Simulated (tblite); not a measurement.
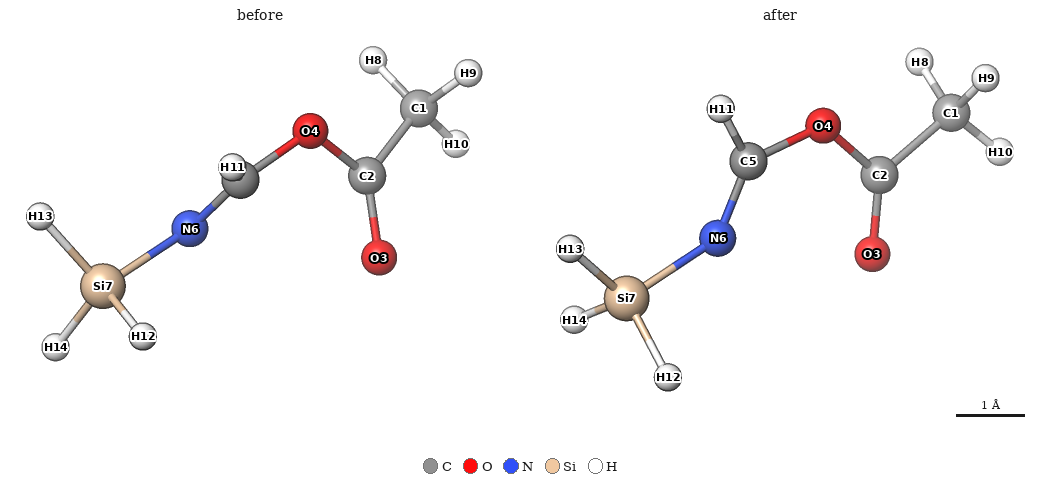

The structure of C₃H₇NO₂Si before (left) and after (right) a relaxation, at one scale.

The picture is a ball-and-stick view, seen from a free direction.

Computed with GFN2-xTB geometry optimisation, gas phase in tblite. 

Q: Summarise the run.

A: The largest move after the best rigid fit is that of H11, 1.12 Å. By element the largest moves are H 1.12 Å, O 0.56 Å, N 0.48 Å, C 0.35 Å, Si 0.30 Å. Among the contacts that change: C5–N6 1.289 → 1.238 Å, C2–O3 1.218 → 1.191 Å, N6–Si7 1.740 → 1.718 Å, Si7–H12 1.479 → 1.458 Å. Bond angles that change, for instance: C5–N6–Si7 114.7° → 134.7°, N6–Si7–H13 107.2° → 114.6°, C2–O4–C5 115.9° → 123.2°. Among other motions, groups turn about N6–Si7 by about 65°, O4–C5 by about 40°. Over 101 geometry steps the energy falls by 9.56 kcal/mol. Cost: 0.48 s on 1 thread of Arm Neoverse V2, on a shared host.
